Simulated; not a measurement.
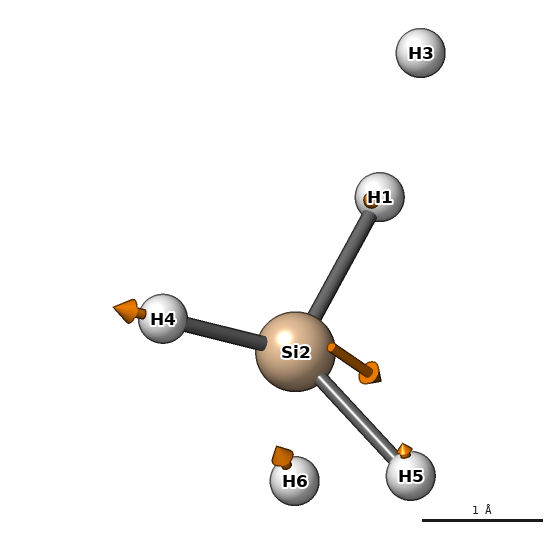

Arrows show the forces on the atoms, 0.1 Å of arrow for 1 eV/Å; forces under a tenth of the largest aren't drawn. State: neutral, doublet. Level of theory: UHF-CCSD(T) (frozen core)/def2-TZVPP.

On which atom is the force largest, and how large is it?

Answer. On Si2: 7.17 eV/Å.

Along which bond is the force strongest?

Answer. Si2–H4, now 1.348 Å: the forces push its atoms apart, so a first step downhill lengthens it.

List the force components in the frame of the picture (x right, y up, z towards the viewer), in eV/Å.

| atom | Fx | Fy | Fz |
| --- | --- | --- | --- |
| H1 | −0.39 | −0.15 | 1.27 |
| Si2 | 4.26 | −2.92 | −4.97 |
| H3 | −0.06 | −0.41 | −0.14 |
| H4 | −2.63 | 0.61 | 1.54 |
| H5 | −0.28 | 1.14 | 0.57 |
| H6 | −0.89 | 1.73 | 1.74 |

Timing: the CCSD(T)/def2-TZVPP run behind this (6 atoms in its input) needed 14 s on 4 threads (processor not recorded). The program was a development build.
